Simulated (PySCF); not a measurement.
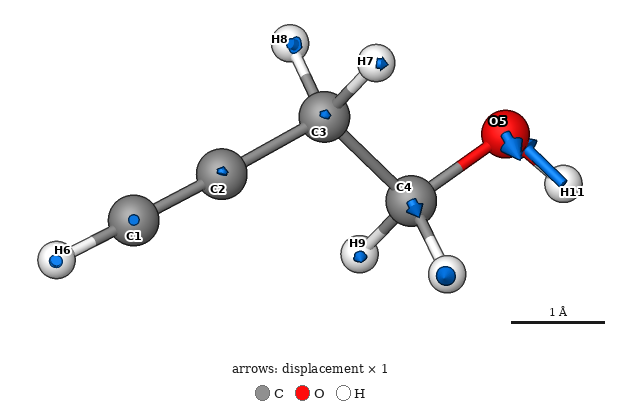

A relaxation of C$_{4}$H$_{6}$O (charge +1, multiplicity 2). The starting structure is drawn; blue arrows show the displacements, at their true length. The two geometries are superimposed by the best rigid fit.

A ball-and-stick model, seen at a tilt.

The start comes from GFN2-xTB.

All numbers below come from PBE0-D3(BJ)/def2-SVP geometry optimisation, gas phase in PySCF 2.14.0, density-fitted response routines. 

### Which element moves most?

Hydrogen: up to 0.81 Å, against 0.38 Å for oxygen.

### Describe the change and its energy.

The energy falls by 8.76 kcal/mol in 23 geometry steps. Largest force component: 1.6 eV/Å at the start, 0.017 eV/Å at the end. An H atom moves most after the best rigid fit: 0.81 Å. Largest moves by element: H 0.81 Å, O 0.38 Å, C 0.22 Å. Near-neighbour distances that change, for instance: C–C 1.514 → 1.711 Å, C–O 1.372 → 1.336 Å, C–H 1.055 → 1.082 Å, C–C 1.424 → 1.402 Å. Bond angles that change, for instance: H–C–H 101.7° → 112.8°, H–C–H 103.1° → 114.0°, C–C–H 110.1° → 103.1°. Among other motions, groups turn about C–O by about 90°. The run took about 2.2 core-minutes on a shared host.
